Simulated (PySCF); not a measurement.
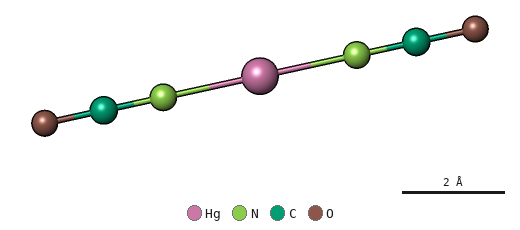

This is the input geometry for a relaxation of HgC$_{2}$N$_{2}$O$_{2}$. A ball-and-stick model, seen from a free direction.

Computed with RKS r2SCAN, Hg def2-SVP with ECP60, N def2-SVP, C def2-SVP, O def2-SVP; non-relativistic Hamiltonian with scalar-relativistic core potentials; density fitting (PySCF).

Input
```
mol = gto.M(atom='''
Hg     0.00000     0.00000     0.00000
N      0.00000     0.00000     1.95040
C      0.00000     0.00000     3.15040
O      0.00000     0.00000     4.34040
N      0.00000     0.00000    -1.95040
C      0.00000     0.00000    -3.15040
O      0.00000     0.00000    -4.34040''',
    basis={'Hg': 'def2-SVP', 'N': 'def2-SVP', 'C': 'def2-SVP', 'O': 'def2-SVP'},
    ecp={'Hg': 'def2-SVP'},
    charge=0, spin=0)
mf = dft.RKS(mol, xc='R2SCAN')
mf.grids.atom_grid = (50, 194)  # f atoms: at least (60, 302), unpruned
mf = mf.density_fit()  # Hg def2-universal-JKFIT, N def2-universal-JKFIT, C def2-universal-JKFIT, O def2-universal-JKFIT
mf.conv_tol = 1e-08; mf.max_cycle = 55
mf.kernel(dm0)
# quasi-Newton relaxation in Cartesian coordinates to a largest gradient under 0.00045 Eh/bohr, steps kept in the point group
```

Command:
```bash
OMP_NUM_THREADS=2 python run.py
```

**Predict the outcome.**

After 3 geometry steps the energy has fallen by 0.023 eV. The largest force component goes from 1.2 to 0.0037 eV/Å. The largest moves after the best rigid fit, 0.030 Å, are those of O4 and O7. By element the largest moves are O 0.030 Å, C 0.018 Å, N 0.016 Å. Hg stays in place. Some distances before and after: Hg1–N2 1.950 → 1.934 Å, C3–O4 1.190 → 1.177 Å.

History of the run:

| step | E − E(0), eV | largest force component, eV/Å |
| --- | --- | --- |
| 0 | 0.0000 | 1.2108 |
| 1 | -0.0112 | 1.0890 |
| 2 | -0.0227 | 0.0583 |
| 3 | -0.0228 | 0.0037 |

Final geometry:

```xyz
7

Hg    0.0000    0.0000    0.0000
N     0.0000    0.0000    1.9342
C     0.0000    0.0000    3.1328
O     0.0000    0.0000    4.3099
N     0.0000    0.0000   -1.9342
C     0.0000    0.0000   -3.1328
O     0.0000    0.0000   -4.3099
```

Timing: the PySCF run behind this (7 atoms in its input) took 15 s (wall time) on 2 threads of Arm Neoverse V2. The host was shared with other jobs, which can slow a run.
